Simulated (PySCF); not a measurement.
**CH$_{3}$NOSi: excited-state calculation**

- system: CH$_{3}$NOSi
- method: TDA HF/def2-SVPD, vertical, gas phase, core orbitals frozen in the response (PySCF 2.14.0)

The geometry comes from this level: GFN2-xTB. It belongs to a series of runs on one base structure; here: HF/def2-SVPD; 6 states, TDA; grid level 3.

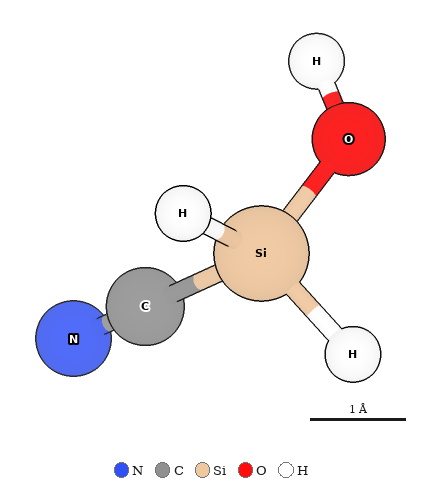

*The structure as given in the input (ball-and-stick view, seen at a tilt).*

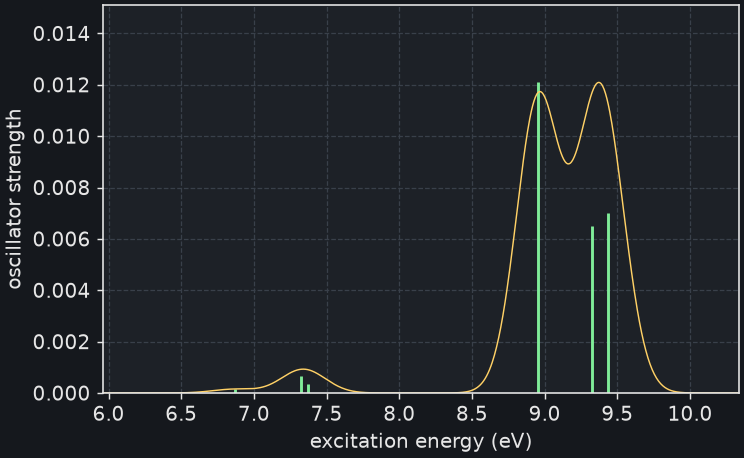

*Computed excitations as sticks (degenerate states added up, dark ones marked on the axis), with a Gaussian envelope of 0.35 eV full width at half maximum, scaled to the tallest.*

Of the 6 states the lowest lies at 6.87 eV (f = 0.000); the strongest line is at 8.96 eV, or 138 nm (f = 0.012).

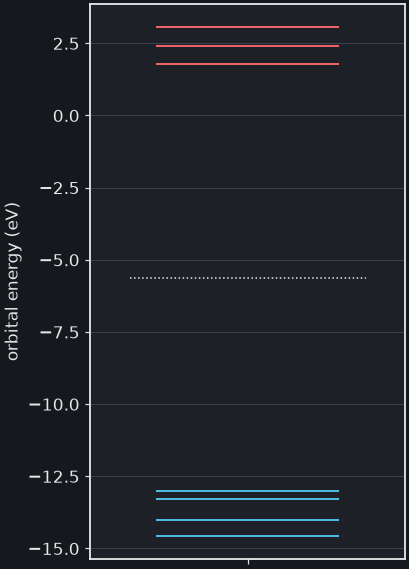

*Orbital energies near the frontier; the dotted line parts filled from empty levels, and levels within 0.02 eV of each other stand side by side.*

Highest filled −13.00 eV, lowest empty 1.77 eV, 14.77 eV apart.

The input that produced these results follows, with the program's output.

**Input**
```
{"job": {"kind": "uv", "xc": "HF", "basis": "def2-SVPD", "nstates": 6, "ntriplets": 5, "tda": true, "grid": 3}, "charge": 0, "multiplicity": 1}
N      2.514671    -0.590737     0.257518
C      1.453598    -0.180397     0.124198
Si    -0.283269     0.495605    -0.076815
O     -1.317215    -0.708013    -0.398103
H     -0.342386     1.307862    -1.279152
H     -0.580332     1.156989     1.193383
H     -1.441735    -1.476405     0.151893
```

The first line tells a small driver script what to run in PySCF; the rest is the geometry in Å.

Run as:
```bash
OMP_NUM_THREADS=1 python <driver script> task.json out
```

**Log**
```
final grid: 90712 points
cycle   1  E = -457.5857409274  dE =  3.259e-01  |g| = 6.135e-01  |ddm| = 2.908e+00
cycle   2  E = -457.6449446171  dE = -5.920e-02  |g| = 4.579e-01  |ddm| = 1.012e+00
cycle   3  E = -457.6873063121  dE = -4.236e-02  |g| = 6.927e-02  |ddm| = 5.055e-01
cycle   4  E = -457.6888861361  dE = -1.580e-03  |g| = 3.281e-02  |ddm| = 1.462e-01
cycle   5  E = -457.6891379944  dE = -2.519e-04  |g| = 6.365e-03  |ddm| = 6.461e-02
cycle   6  E = -457.6891534156  dE = -1.542e-05  |g| = 2.006e-03  |ddm| = 1.566e-02
cycle   7  E = -457.6891549954  dE = -1.580e-06  |g| = 5.030e-04  |ddm| = 6.016e-03
cycle   8  E = -457.6891551040  dE = -1.086e-07  |g| = 1.355e-04  |ddm| = 1.256e-03
cycle   9  E = -457.6891551203  dE = -1.634e-08  |g| = 6.255e-05  |ddm| = 3.011e-04
cycle  10  E = -457.6891551266  dE = -6.263e-09  |g| = 3.105e-05  |ddm| = 1.512e-04
cycle  11  E = -457.6891551284  dE = -1.824e-09  |g| = 6.317e-06  |ddm| = 1.136e-04
cycle  12  E = -457.6891551285  dE = -5.571e-11  |g| = 1.849e-06  |ddm| = 2.145e-05
converged SCF energy = -457.6891551285

Static polarisability (au): isotropic 40.392, principal 35.081 35.838 50.257

Singlet excitations
state   eV       nm        f      main configurations
  1   6.8683    180.5   0.00016   H->L 0.17, H->L+8 0.13, H->L+1 0.11
  2   7.3212    169.3   0.00065   H-1->L+3 0.14, H-1->L 0.12, H->L+4 0.12
  3   7.3752    168.1   0.00035   H-1->L+4 0.24, H-1->L+3 0.20
  4   8.9553    138.4   0.01209   H-2->L 0.30, H-3->L 0.11, H-2->L+1 0.09
  5   9.3251    133.0   0.00649   H-2->L 0.18, H-3->L 0.16, H->L 0.14
  6   9.4335    131.4   0.00700   H-3->L+4 0.19, H-3->L+3 0.17, H-4->L+3 0.10

Triplet excitations (Tamm-Dancoff, eV): 5.0717 5.9735 6.0031 6.9381 7.5861
```

**Summary**

- outcome: converged
- total energy: −457.689155 hartree
- HOMO: −13.00 eV
- LUMO: 1.77 eV
- dipole moment: 3.30 D
- mean polarisability: 40.39 a.u.
- lowest singlet excitation: 6.87 eV
- hardware: 1 CPU thread, shared host
- wall time: 2.1 s
- peak memory: 0.37 GiB

Settings noted for this run: HF/def2-SVPD; 6 states, TDA; grid level 3.

Hardware used: one thread of Arm Neoverse N1. The machine was shared with other jobs.
